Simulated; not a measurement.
**HfMgO: a trial structure relaxed**

The task: take a trial cell of HfMgO to zero force and stress.

Method: DFT PBE, scalar-relativistic, plane waves, PAW.

### 1 Starting point

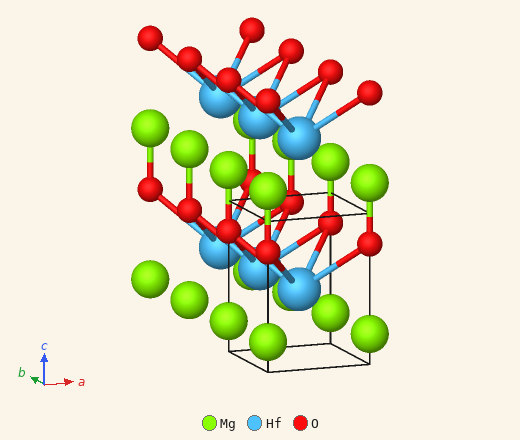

The starting structure, seen slightly off an axis (magnesium green, hafnium blue, oxygen red). 1×3×2 cells are drawn. Atoms on the faces are drawn again on the opposite ones.

Coordinates:

```cif
data_structure
_symmetry_space_group_name_H-M 'P 1'
_symmetry_Int_Tables_number 1
_cell_length_a 3.3596
_cell_length_b 3.3596
_cell_length_c 4.7505
_cell_angle_alpha 90.000
_cell_angle_beta 90.000
_cell_angle_gamma 90.000
_cell_volume 53.62
loop_
_atom_site_label
_atom_site_type_symbol
_atom_site_fract_x
_atom_site_fract_y
_atom_site_fract_z
_atom_site_occupancy
Mg1 Mg 0.00000 0.00000 0.20185 1
Hf1 Hf 0.50000 0.50000 0.45496 1
O1 O 0.00000 0.00000 0.79746 1
```

A structure generator made this guess: random cell by space group and Wyckoff sites (P4mm, No. 99). Its size is a rough estimate.

### 2 Probe: one point on a coarse mesh

The input, input.yaml:

```yaml
crystal:
  lattice:
    - [3.35957534, 0.0, 0.0]
    - [0.0, 3.35957534, 0.0]
    - [0.0, 0.0, 4.7504895]
  atoms:
    - { symbol: Mg, position: [0.0, 0.0, 0.20185458] }
    - { symbol: Hf, position: [0.5, 0.5, 0.45495756] }
    - { symbol: O, position: [0.0, 0.0, 0.79745559] }
basis:
  ecutwfc: 420
kpoints:
  mp_grid: { grid: [6, 6, 4] }
hamiltonian:
  xc: pbe
scf:
  occupations: { method: gaussian, width: 0.1 }
  lower_state_search: "off"
output:
  forces: true
  stress: true
  eigenvalues: true
```

On the command line:

```bash
dft run input.yaml --threads 1 --pin off --max-ram 2560MiB --backend cpu --events-out ev --progress --plain --runs-dir out
```

Standard output (excerpt; [...] marks lines left out):

```text
Warning: RAYON_NUM_THREADS=1 ignored (pool sized by the plan → 1); use --threads N
[...]
Pseudopotentials: kind: paw
Pseudopotential: Mg, paw, valence charge 10, recommended cutoff 420 eV (normal), Mg.paw
Pseudopotential: Hf, paw, valence charge 26, recommended cutoff 420 eV (normal), Hf.paw
Pseudopotential: O, paw, valence charge 6, recommended cutoff 420 eV (normal), O.paw
Functional definition: PBE
[...]
Crystal: 3 atoms, lattice volume = 53.618 Å³
Basis set: ecut = 420 eV, 1055 PW (Γ), exchange–correlation on 48×48×64 points (8 copies of the dense FFT grid, shifted against one another)
Bands: 26, of which v1, the nominal top of the filled ones, is band 21 counted from 1 (20 counted from 0)
Symmetry: 8 space group operations
[...]
SCF iter   8: F=-18210.046726 eV  HF=-18210.046726 eV  |F-HF|=1.78e-10  |Δ(HF+E_count)|=   1.65e-7  Δρ=8.18e-6  dr2=1.83e-8  ethr=2.38e-10  ⟨swp⟩=7.4  Hψ=3410  notcnv=0
[...]
SCF converged after 8 iterations
Free energy (F): -18210.046726 eV
[...]
E sigma→0 (E₀):  -18210.045057 eV
Entropy (-TS):   -0.003339 eV (-1.113 meV/atom)
Fermi energy:    10.996153 eV
[...]
--- Forces (eV/Å), atoms counted from 1 ---
  atom   1  Mg    -0.00000000     0.00000000    -3.36962996
  atom   2  Hf     0.00000000     0.00000000     6.61576689
  atom   3  O      0.00000000     0.00000000    -3.24646815
[...]
--- Stress (GPa, compression-positive) ---
        4.863352       0.000000       0.000000
        0.000000       4.863352       0.000000
        0.000000       0.000000       0.889644
  P = ⅓ Tr σ = 3.5388 GPa (35.388 kbar)
--- Band table (eV; the first three rows and the last of 30) ---
[... band rows left out ...]
[...]
```

Run time: 4.1 s. Hardware: 1 thread of Intel Xeon Platinum 8259CL at 2.50GHz (Skylake/Cascade Lake), shared host; peak memory 0.38 GiB.

From the probe: pressure 3.5 GPa, largest force 6.62 eV/Å, gap on this mesh none (metal). A cheap, loose relaxation comes first.

### 3 Rough relaxation on the coarse mesh

input.yaml: that of step 2 with these lines changed.

```diff
@@ -22 +22,6 @@
   eigenvalues: true
+relax:
+  adjacent_minimum: "off"
+  f_tol: 0.04
+  max_steps: 70
+  cell: { stress_tol: 0.4 }
```

On the command line:

```bash
dft run input.yaml --threads 1 --pin off --max-ram 2560MiB --backend cpu --events-out ev --progress --plain --runs-dir out
```

Standard output:

```text
Warning: RAYON_NUM_THREADS=1 ignored (pool sized by the plan → 1); use --threads N
Engine: dft, x86_64-unknown-linux-gnu
[... 5 set-up lines as earlier in the session ...]
  parameter kappa = 0.804
  parameter beta = 0.06672455060314922
  exchange = pbe_x(kappa = kappa, mu = beta*pi^2/3)
  correlation = pbe_c(beta = beta)
Crystal: 3 atoms, lattice volume = 53.618 Å³
Basis set: ecut = 420 eV, 1055 PW (Γ), exchange–correlation on 48×48×64 points (8 copies of the dense FFT grid, shifted against one another)
Bands: 26, of which v1, the nominal top of the filled ones, is band 21 counted from 1 (20 counted from 0)
[... 1 set-up line as earlier in the session ...]
Space group: P4mm (ITA 99), of the structure as read, at distance tolerance 3.8e-5 Å
k-points: 30 of 144 (time reversal used)
Non-local potential: Mg, projectors of the file, l = 0: 3, l = 1: 2, l = 2: 1
Non-local potential: Hf, projectors of the file, l = 0: 3, l = 1: 2, l = 2: 2, l = 3: 3
Non-local potential: O, projectors of the file, l = 0: 2, l = 1: 2, l = 2: 1
PAW form: soft (Blöchl's): semilocal exchange-correlation on the pseudo side does not see the compensation charge
PAW one-centre angular grid: Mg, 110 points (default); XC on 64 Gauss nodes
PAW one-centre angular grid: Hf, 590 points (default); XC on 64 Gauss nodes
PAW one-centre angular grid: O, 110 points (default); XC on 64 Gauss nodes
Initial density: superposition of atomic densities (neutral atoms: chi_scale 0, normalization atom), corrected by the library's trained network
Initial wavefunctions: pseudopotential atomic-orbital guess
Functional: x = pbe(κ = 0.804, μ = 0.2195149727645171), c = pbe(β = 0.06672455060314922)
SCF iter   1: F=—  HF=-18210.061173 eV  |F-HF|=—  |Δ(HF+E_count)|=         —  Δρ=1.17e-2  dr2=7.45e-2  ethr=1.77e-3  ⟨swp⟩=5.2  Hψ=3452  notcnv=0
preconditioner: auto → LDOS  [insulator: Δε(μ)=0.144 eV  Ē_g=11.630 eV  σ=0.100 eV  W_gap=0.62  n_scr=14 (ndim 8)  ℏωp=25.9 eV  f_vac=0.050  D(μ)=0.67/eV (n_scr^D=2)  ε∞_Penn≈5.9  β→1.0]
SCF iter   2: F=—  HF=-18210.061658 eV  |F-HF|=—  |Δ(HF+E_count)|=   4.85e-4  Δρ=1.07e-2  dr2=9.11e-2  ethr=1.77e-4  ⟨swp⟩=2.2  Hψ=1662  notcnv=0  defer=17
SCF iter   3: F=—  HF=-18210.052840 eV  |F-HF|=—  |Δ(HF+E_count)|=   8.82e-3  Δρ=8.28e-3  dr2=4.16e-2  ethr=1.77e-4  ⟨swp⟩=2.0  Hψ=1283  notcnv=0  defer=17
SCF iter   4: F=—  HF=-18210.047462 eV  |F-HF|=—  |Δ(HF+E_count)|=   5.38e-3  Δρ=2.11e-3  dr2=3.38e-3  ethr=9.89e-5  ⟨swp⟩=1.1  Hψ=1005  notcnv=0  defer=16
SCF iter   5: F=—  HF=-18210.046953 eV  |F-HF|=—  |Δ(HF+E_count)|=   5.10e-4  Δρ=5.80e-4  dr2=2.06e-4  ethr=8.06e-6  ⟨swp⟩=1.9  Hψ=866  notcnv=0  defer=16
SCF iter   6: F=—  HF=-18210.046935 eV  |F-HF|=—  |Δ(HF+E_count)|=   1.80e-5  Δρ=1.12e-4  dr2=6.24e-6  ethr=4.90e-7  ⟨swp⟩=2.2  Hψ=936  notcnv=0  defer=16
SCF iter   7: F=—  HF=-18210.046726 eV  |F-HF|=—  |Δ(HF+E_count)|=   2.09e-4  Δρ=3.34e-5  dr2=2.83e-7  ethr=1.49e-8  ⟨swp⟩=2.0  Hψ=1363  notcnv=0  defer=16
SCF iter   8: F=-18210.046726 eV  HF=-18210.046726 eV  |F-HF|=1.56e-10  |Δ(HF+E_count)|=   1.65e-7  Δρ=8.18e-6  dr2=1.84e-8  ethr=2.38e-10  ⟨swp⟩=7.4  Hψ=3410  notcnv=0
SCF 1 converged in 8 iterations: F = -18210.046726 eV  dr2 = 1.84e-8
relax step   1: F+E_penalty+E_count = -18210.04672613 eV  Δ(F+E_penalty+E_count) = +0.000e0 eV  max|allowed force component| = 6.616e0 eV/Å  Δτ_max = 0.0000 Å  P = +3.539 GPa  Ω = 53.618 Å³  (8 SCF iters, dr2 threshold 1.00e-7 eV, accepted)
Crystal: 3 atoms, lattice volume = 53.624 Å³
Initial density: handed on by an earlier stage of this run
Initial wavefunctions: those handed on with the density
iter 1 solved again at ethr=7.13e-4 eV; its pass at ethr=3.10e-3 eV (dr2=2.99e-1 eV) is discarded
SCF iter   1: F=—  HF=-18211.847109 eV  |F-HF|=—  |Δ(HF+E_count)|=         —  Δρ=2.95e-2  dr2=3.00e-1  ethr=7.13e-4  ⟨swp⟩=1.0  Hψ=3342  notcnv=0
preconditioner: auto → LDOS  [metal: Δε(μ)=0.033 eV  Ē_g=12.022 eV  σ=0.100 eV  W_gap=0.18  n_scr=14 (ndim 8)  ℏωp=25.9 eV  f_vac=0.045  D(μ)=1.82/eV (n_scr^D=14)  β→1.0]
SCF iter   2: F=—  HF=-18211.857455 eV  |F-HF|=—  |Δ(HF+E_count)|=   1.03e-2  Δρ=2.00e-2  dr2=2.31e-1  ethr=7.13e-4  ⟨swp⟩=3.0  Hψ=1663  notcnv=0
SCF iter   3: F=—  HF=-18211.785842 eV  |F-HF|=—  |Δ(HF+E_count)|=   7.16e-2  Δρ=4.17e-3  dr2=8.48e-3  ethr=5.49e-4  ⟨swp⟩=2.4  Hψ=1644  notcnv=0  defer=22
SCF iter   4: F=—  HF=-18211.787077 eV  |F-HF|=—  |Δ(HF+E_count)|=   1.24e-3  Δρ=3.10e-3  dr2=4.98e-3  ethr=2.02e-5  ⟨swp⟩=2.0  Hψ=1151  notcnv=0  defer=22
SCF iter   5: F=—  HF=-18211.786379 eV  |F-HF|=—  |Δ(HF+E_count)|=   6.98e-4  Δρ=5.78e-4  dr2=1.65e-4  ethr=1.19e-5  ⟨swp⟩=2.0  Hψ=1128  notcnv=0  defer=22
SCF iter   6: F=—  HF=-18211.786548 eV  |F-HF|=—  |Δ(HF+E_count)|=   1.69e-4  Δρ=1.56e-4  dr2=1.08e-5  ethr=3.94e-7  ⟨swp⟩=2.0  Hψ=1223  notcnv=0  defer=22
SCF iter   7: F=—  HF=-18211.786552 eV  |F-HF|=—  |Δ(HF+E_count)|=   3.89e-6  Δρ=3.77e-5  dr2=7.16e-7  ethr=2.58e-8  ⟨swp⟩=2.0  Hψ=946  notcnv=0  defer=22
SCF iter   8: F=-18211.786552 eV  HF=-18211.786552 eV  |F-HF|=7.61e-8  |Δ(HF+E_count)|=   1.09e-7  Δρ=1.28e-5  dr2=6.73e-8  ethr=7.14e-10  ⟨swp⟩=8.3  Hψ=3464  notcnv=0
the search or the solves at the SCF's close seem to have found levels that the self-consistency loop had missed (the run counts 1). By its estimate they hold under 1e-12 electrons; where the run keeps them, the occupations were computed again with them
SCF 2 converged in 8 iterations: F = -18211.786552 eV  dr2 = 6.73e-8
relax step   2: F+E_penalty+E_count = -18211.78655232 eV  Δ(F+E_penalty+E_count) = -1.740e0 eV  max|allowed force component| = 5.204e0 eV/Å  Δτ_max = 0.1950 Å  P = -3.349 GPa  Ω = 53.624 Å³  energy of the carried Pulay correction = -1.063e-5 eV  (8 SCF iters, dr2 threshold 3.00e-7 eV, accepted)
Crystal: 3 atoms, lattice volume = 52.171 Å³
Basis set: ecut = 420 eV, 1039 PW (Γ), exchange–correlation on 48×48×64 points (8 copies of the dense FFT grid, shifted against one another)
iter 1 solved again at ethr=7.01e-4 eV; its pass at ethr=3.10e-3 eV (dr2=2.95e-1 eV) is discarded
SCF iter   1: F=—  HF=-18213.256246 eV  |F-HF|=—  |Δ(HF+E_count)|=         —  Δρ=2.76e-2  dr2=2.95e-1  ethr=7.01e-4  ⟨swp⟩=1.0  Hψ=4001  notcnv=0
preconditioner: auto → LDOS  [metal: Δε(μ)=0.072 eV  Ē_g=12.422 eV  σ=0.100 eV  W_gap=0.38  n_scr=14 (ndim 8)  ℏωp=26.2 eV  f_vac=0.012  D(μ)=1.38/eV (n_scr^D=6)  β→1.0]
SCF iter   2: F=—  HF=-18213.249573 eV  |F-HF|=—  |Δ(HF+E_count)|=   6.67e-3  Δρ=1.81e-2  dr2=1.94e-1  ethr=7.01e-4  ⟨swp⟩=3.1  Hψ=1673  notcnv=0
preconditioner: auto → Kerker (q_TF=auto, 2.631 Å⁻¹)  [metal: Δε(μ)=0.078 eV  Ē_g=12.421 eV  σ=0.100 eV  W_gap=0.41  n_scr=14 (ndim 8)  ℏωp=26.2 eV  f_vac=0.002  D(μ)=1.24/eV (n_scr^D=6)  β→0.5]
SCF iter   3: F=—  HF=-18213.183409 eV  |F-HF|=—  |Δ(HF+E_count)|=   6.62e-2  Δρ=5.21e-3  dr2=1.16e-2  ethr=4.63e-4  ⟨swp⟩=2.7  Hψ=1467  notcnv=0
SCF iter   4: F=—  HF=-18213.183320 eV  |F-HF|=—  |Δ(HF+E_count)|=   8.88e-5  Δρ=1.32e-3  dr2=2.00e-3  ethr=2.75e-5  ⟨swp⟩=1.6  Hψ=832  notcnv=0
SCF iter   5: F=—  HF=-18213.183181 eV  |F-HF|=—  |Δ(HF+E_count)|=   1.39e-4  Δρ=5.44e-4  dr2=2.64e-4  ethr=4.75e-6  ⟨swp⟩=2.0  Hψ=1241  notcnv=0
SCF iter   6: F=—  HF=-18213.183060 eV  |F-HF|=—  |Δ(HF+E_count)|=   1.21e-4  Δρ=2.78e-4  dr2=7.53e-5  ethr=6.30e-7  ⟨swp⟩=2.0  Hψ=1390  notcnv=0
SCF iter   7: F=—  HF=-18213.182982 eV  |F-HF|=—  |Δ(HF+E_count)|=   7.79e-5  Δρ=1.25e-4  dr2=1.40e-5  ethr=1.79e-7  ⟨swp⟩=2.0  Hψ=1380  notcnv=0
SCF iter   8: F=—  HF=-18213.182982 eV  |F-HF|=—  |Δ(HF+E_count)|=   8.22e-8  Δρ=2.85e-5  dr2=6.42e-7  ethr=3.34e-8  ⟨swp⟩=2.8  Hψ=1234  notcnv=0
SCF iter   9: F=-18213.182982 eV  HF=-18213.182982 eV  |F-HF|=4.49e-8  |Δ(HF+E_count)|=   1.24e-8  Δρ=9.83e-6  dr2=6.56e-8  ethr=7.14e-10  ⟨swp⟩=5.5  Hψ=3366  notcnv=0
SCF 3 converged in 9 iterations: F = -18213.182982 eV  dr2 = 6.56e-8
relax step   3: F+E_penalty+E_count = -18213.18298236 eV  Δ(F+E_penalty+E_count) = -1.396e0 eV  max|allowed force component| = 3.319e0 eV/Å  Δτ_max = 0.1949 Å  P = -7.514 GPa  Ω = 52.171 Å³  energy of the carried Pulay correction = +2.258e-3 eV  (9 SCF iters, dr2 threshold 3.00e-7 eV, accepted)
[... 12 lines left out ...]
relax step   4: F+E_penalty+E_count = -18214.12269700 eV  Δ(F+E_penalty+E_count) = -9.397e-1 eV  max|allowed force component| = 1.106e0 eV/Å  Δτ_max = 0.1949 Å  P = -6.042 GPa  Ω = 48.905 Å³  energy of the carried Pulay correction = +7.589e-3 eV  (7 SCF iters, dr2 threshold 3.00e-7 eV, accepted)
[... 14 lines left out ...]
relax step   5: F+E_penalty+E_count = -18214.28013442 eV  Δ(F+E_penalty+E_count) = -1.574e-1 eV  max|allowed force component| = 3.506e-1 eV/Å  Δτ_max = 0.1128 Å  P = +4.168 GPa  Ω = 45.123 Å³  energy of the carried Pulay correction = +1.420e-2 eV  (9 SCF iters, dr2 threshold 3.00e-7 eV, accepted)
[... 12 lines left out ...]
relax step   6: F+E_penalty+E_count = -18214.30273453 eV  Δ(F+E_penalty+E_count) = -2.260e-2 eV  max|allowed force component| = 2.526e-2 eV/Å  Δτ_max = 0.0306 Å  P = -0.705 GPa  Ω = 46.821 Å³  energy of the carried Pulay correction = +1.117e-2 eV  (7 SCF iters, dr2 threshold 3.00e-7 eV, accepted)
[... 11 lines left out ...]
relax step   7: F+E_penalty+E_count = -18214.30484056 eV  Δ(F+E_penalty+E_count) = -2.106e-3 eV  max|allowed force component| = 5.524e-2 eV/Å  Δτ_max = 0.0118 Å  P = -0.386 GPa  Ω = 46.779 Å³  energy of the carried Pulay correction = +1.124e-2 eV  (7 SCF iters, dr2 threshold 3.00e-7 eV, accepted)
[... 10 lines left out ...]
relax step   8: F+E_penalty+E_count = -18214.30614968 eV  Δ(F+E_penalty+E_count) = -1.309e-3 eV  max|allowed force component| = 1.485e-2 eV/Å  Δτ_max = 0.0033 Å  P = +0.022 GPa  Ω = 46.729 Å³  energy of the carried Pulay correction = +1.133e-2 eV  (6 SCF iters, dr2 threshold 3.00e-7 eV, accepted)
Basis set: ecut = 420 eV, 921 PW (Γ), exchange–correlation on 48×48×72 points (8 copies of the dense FFT grid, shifted against one another)
Initial wavefunctions: pseudopotential atomic-orbital guess (no wavefunctions were taken with the density)
iter 1 solved again at ethr=2.84e-8 eV; its pass at ethr=3.10e-3 eV (dr2=1.19e-5 eV) is discarded
SCF iter   1: F=—  HF=-18214.302024 eV  |F-HF|=—  |Δ(HF+E_count)|=         —  Δρ=4.21e-4  dr2=1.04e-5  ethr=2.84e-8  ⟨swp⟩=3.8  Hψ=5202  notcnv=0
preconditioner: auto → Kerker (q_TF=auto, 2.680 Å⁻¹)  [metal: Δε(μ)=0.098 eV  Ē_g=13.221 eV  σ=0.100 eV  W_gap=0.45  n_scr=16 (ndim 8)  ℏωp=27.7 eV  f_vac=0.000  D(μ)=1.27/eV (n_scr^D=6)]
SCF iter   2: F=—  HF=-18214.302024 eV  |F-HF|=—  |Δ(HF+E_count)|=   5.02e-7  Δρ=2.25e-4  dr2=5.64e-6  ethr=2.47e-8  ⟨swp⟩=2.0  Hψ=1382  notcnv=0
SCF iter   3: F=—  HF=-18214.302029 eV  |F-HF|=—  |Δ(HF+E_count)|=   4.61e-6  Δρ=1.12e-4  dr2=9.74e-7  ethr=1.34e-8  ⟨swp⟩=2.1  Hψ=1145  notcnv=0
SCF iter   4: F=—  HF=-18214.302032 eV  |F-HF|=—  |Δ(HF+E_count)|=   2.97e-6  Δρ=9.99e-6  dr2=4.27e-8  ethr=2.32e-9  ⟨swp⟩=2.0  Hψ=1174  notcnv=0
SCF iter   5: F=—  HF=-18214.302032 eV  |F-HF|=—  |Δ(HF+E_count)|=   2.30e-9  Δρ=4.55e-6  dr2=2.11e-8  ethr=1.02e-10  ⟨swp⟩=2.0  Hψ=1328  notcnv=0
SCF iter   6: F=—  HF=-18214.302032 eV  |F-HF|=—  |Δ(HF+E_count)|=   2.97e-9  Δρ=1.79e-6  dr2=3.19e-9  ethr=5.03e-11  ⟨swp⟩=2.0  Hψ=1383  notcnv=0
SCF iter   7: F=-18214.302032 eV  HF=-18214.302032 eV  |F-HF|=6.77e-10  |Δ(HF+E_count)|=  3.89e-10  Δρ=6.33e-7  dr2=5.78e-10  ethr=4.57e-12  ⟨swp⟩=4.1  Hψ=2660  notcnv=0
SCF 9 converged in 7 iterations: F = -18214.302032 eV  dr2 = 5.78e-10
relax step   9: F+E_penalty+E_count = -18214.30203171 eV  Δ(F+E_penalty+E_count) = +4.118e-3 eV  max|allowed force component| = 1.377e-2 eV/Å  Δτ_max = 0.0000 Å  P = -0.140 GPa  Ω = 46.729 Å³  stress off target by 2.66e-1 GPa  SCF on the basis re-selected at this cell (its energy is not comparable with the rows above)  (7 SCF iters)
basis re-selected at this cell: Δ(F+E_penalty+E_count) = +4.118e-3 eV, ΔP = -0.162 GPa vs the last step (what re-selecting the basis moved, of the pressure what is left beyond the Pulay correction that the steps carried, after the strain that the cell walked since its last selection, with what the two solves' SCF thresholds leave and, on support functions, any second-order correction that the steps lacked; it is no measure of the basis error at this ecutwfc). The dense FFT grid was sized anew with the basis: this SCF ran on 24×24×36 points, the steps before it on 24×24×32, so part of this shift can come from that change (see relax.cell in the input reference). This SCF's stress stands 2.66e-1 GPa from its target on what of the cell is left free (relax.cell.stress_tol is 4.00e-1 GPa) and its largest allowed force component is 1.38e-2 eV/Å (relax.f_tol is 4.00e-2 eV/Å): within both
SCF converged after 7 iterations
Free energy (F): -18214.302032 eV
Harris-Foulkes:  -18214.302032 eV  (|F-HF|=6.77e-10)
Internal energy: -18214.295689 eV  (E = F + TS)
E sigma→0 (E₀):  -18214.298860 eV
Entropy (-TS):   -0.006343 eV (-2.114 meV/atom)
Fermi energy:    14.218230 eV
--- Per-component energies (eV) ---
  E_band       = -380.999877
  E_kinetic    = 674.684906
  E_local      = -7984.976876  (includes V_loc(G=0)·N_el)
  E_nonlocal   = -1101.225520
  E_hartree    = 3532.448129
  E_xc         = -402.667216
  E_vxc        = -397.794723  (∫ρ·V_xc dr)
  E_paw        = -7376.259581  (= ΣΔE_a)
  E_vpaw       = 1363.414399  (= ΣTr[D̂ρ^β])
  E_aug_tail   = 0.002431  (compensation charges beyond the density's cutoff)
  E_ewald      = -5556.301961
  E_smearing   = -0.006343  (= −TS)
  E_closure    = -0.000000  (closes the sum)
  Σ components = -18214.302032   (vs F -18214.302032, Δ=0.00e0)
--- Forces (eV/Å), atoms counted from 1 ---
  atom   1  Mg    -0.00000000     0.00000000    -0.00476118
  atom   2  Hf    -0.00000000     0.00000000     0.01378948
  atom   3  O     -0.00000000    -0.00000000    -0.00898306
  max |Σ_I F_I| component: 4.52e-5 eV/Å
--- Stress (GPa, compression-positive) ---
       -0.266017      -0.000000      -0.000000
       -0.000000      -0.266017       0.000000
       -0.000000       0.000000       0.113215
  P = ⅓ Tr σ = -0.1396 GPa (-1.396 kbar)
--- Band table (eV; the first three rows and the last of 30) ---
  k-point 0: bands = ["-61.1140", "-48.3952", "-27.8928", "-27.8443", "-27.8443", "-17.1751", "-16.8374", "-16.8374", "-6.5502", "1.6394", "1.6550", "1.6550", "1.6873", "1.6976", "1.7242", "1.7242", "7.2163", "8.8996", "9.0066", "9.0066", "12.2625", "16.6431", "17.5077", "17.5077", "17.7099", "18.2867"]
  k-point 1: bands = ["-61.1140", "-48.3952", "-27.8928", "-27.8443", "-27.8443", "-17.1776", "-16.8374", "-16.8374", "-6.5388", "1.6392", "1.6551", "1.6551", "1.6872", "1.6976", "1.7243", "1.7243", "6.8321", "9.0047", "9.0047", "9.8418", "12.2917", "15.1533", "17.0074", "17.3999", "17.3999", "18.2913"]
  k-point 2: bands = ["-61.1140", "-48.3952", "-27.8928", "-27.8443", "-27.8443", "-17.1802", "-16.8374", "-16.8374", "-6.5274", "1.6390", "1.6551", "1.6551", "1.6871", "1.6976", "1.7244", "1.7244", "6.5802", "9.0028", "9.0028", "11.1879", "12.3215", "13.1907", "17.0223", "17.2998", "17.2998", "18.2960"]
  k-point 29: bands = ["-61.1110", "-48.3371", "-27.8881", "-27.8661", "-27.8661", "-17.3336", "-17.3336", "-17.0374", "-6.2516", "1.6454", "1.6454", "1.6616", "1.6882", "1.7340", "1.7365", "1.7365", "7.6410", "7.6410", "8.0051", "13.5518", "13.5518", "16.0877", "17.1351", "17.6572", "20.0188", "20.0188"]
--- Relaxed structure (8 steps of the walk, 8 accepted, 1 SCFs on fresh bases) ---
  F+E_penalty+E_count = -18214.30203171 eV   max|allowed force component| = 1.377e-2 eV/Å   (the final SCF, on the basis selected at the relaxed cell)
  cell:  # Å, volume = 46.7286 Å³
    - [3.096578415579877, -1.2440194379139165e-33, -3.2601888717744016e-33]
    - [-1.2440194379139165e-33, 3.096578415579877, 0.0]
    - [-4.609955555686732e-33, 0.0, 4.873247391866927]
  atoms:
    - { symbol: Mg, position: [-1.3188101209849171e-33, 8.236092143148846e-83, 0.1474712124381068] }
    - { symbol: Hf, position: [0.5, 0.5, 0.5950886270119854] }
    - { symbol: O, position: [8.882635521689222e-34, 1.3177747429038154e-82, 0.7117078905499079] }
```

Wall time 49 s (1 thread of Intel Xeon Platinum 8259CL at 2.50GHz (Skylake/Cascade Lake), shared host); peak memory 0.4 GiB.

The steps of the relaxation:

```
step  E - E(step 1) (eV/cell)  largest force component (eV/Å)  pressure (GPa)  volume (Å³)
   1                   0.0000                          6.6159            3.54        53.62
   2                  -1.7398                          5.2037           -3.35        53.62
   3                  -3.1363                          3.3190           -7.51        52.17
   4                  -4.0760                          1.1062           -6.04        48.90
   5                  -4.2334                          0.3506            4.17        45.12
   6                  -4.2560                          0.0253           -0.71        46.82
   7                  -4.2581                          0.0552           -0.39        46.78
   8                  -4.2594                          0.0148            0.02        46.73
   9                  -4.2553                          0.0138           -0.14        46.73
```

Step 1 is the start. Step 9 repeats the geometry before it on a plane-wave basis chosen anew for that cell, so its energy need not be comparable with the rows above.

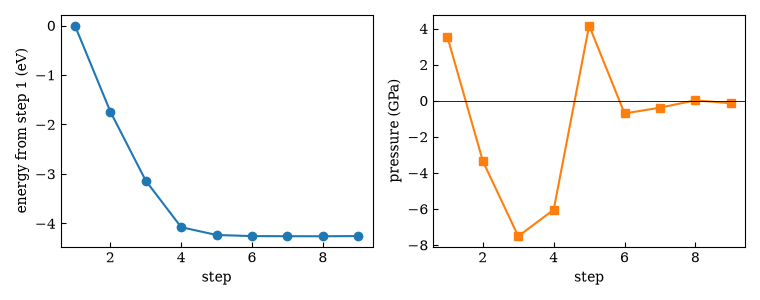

Energy and pressure along the relaxation.

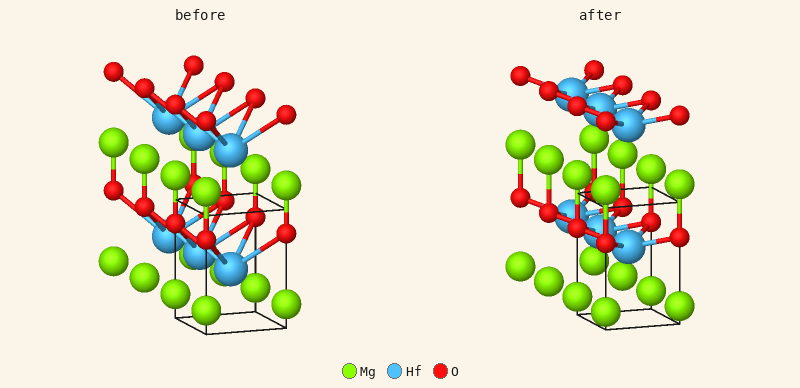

Before and after, at one scale.

|  | before | after | change |
| --- | --- | --- | --- |
| a (Å) | 3.360 | 3.097 | -7.8 % |
| b (Å) | 3.360 | 3.097 | -7.8 % |
| c (Å) | 4.750 | 4.873 | +2.6 % |
| volume (Å³/atom) | 17.87 | 15.58 | -12.8 % |
| shortest distance (Å) | 1.921 | 2.124 | +10.5 % |
| space group (0.01 Å) | P4mm | P4mm | same |

Forces and stress were held to the start's 8 operations: a distortion of lower symmetry was not tested.

(Part 1 of 2 ends here.)
